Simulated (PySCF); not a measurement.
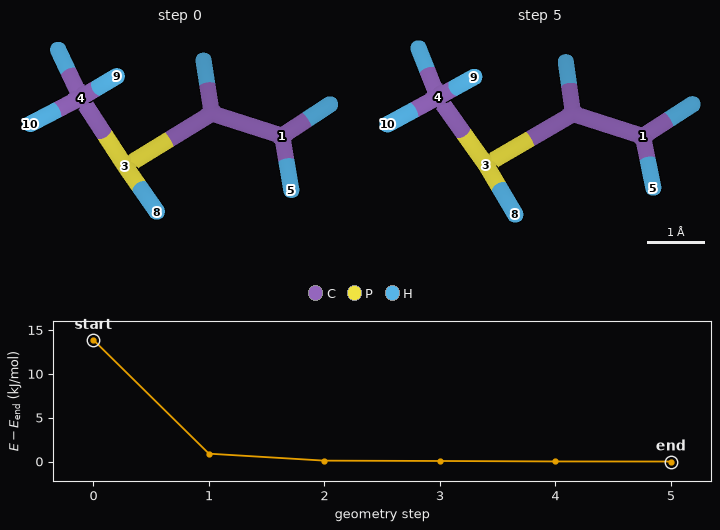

First and last geometry of a relaxation of C$_{3}$H$_{7}$P, with the history of the run. A stick model, seen from a free direction.

The start comes from GFN2-xTB. Its atoms were then displaced at random by about 0.01 Å.

Theory: PBE0-D3(BJ)/def2-SVP geometry optimisation, gas phase (PySCF). 

What do the curves and the structures tell?

Answer. It converged. After 5 geometry steps the energy has fallen by 13.9 kJ/mol. The atom that moves furthest after the best rigid fit is an H atom (0.11 Å). By element the largest moves are H 0.11 Å, C 0.06 Å, P 0.04 Å. Near-neighbour distances that change, for instance: C–H 1.041 → 1.095 Å, C–P 1.810 → 1.857 Å, C–H 1.062 → 1.099 Å, H–P 1.406 → 1.429 Å. Among the angles between lasting bonds that change: C–P–C 97.2° → 100.5°, C–C–H 123.9° → 121.4°, H–C–H 105.1° → 107.5°. Cost: 16 s on 1 thread of Arm Neoverse V1, on a shared host.
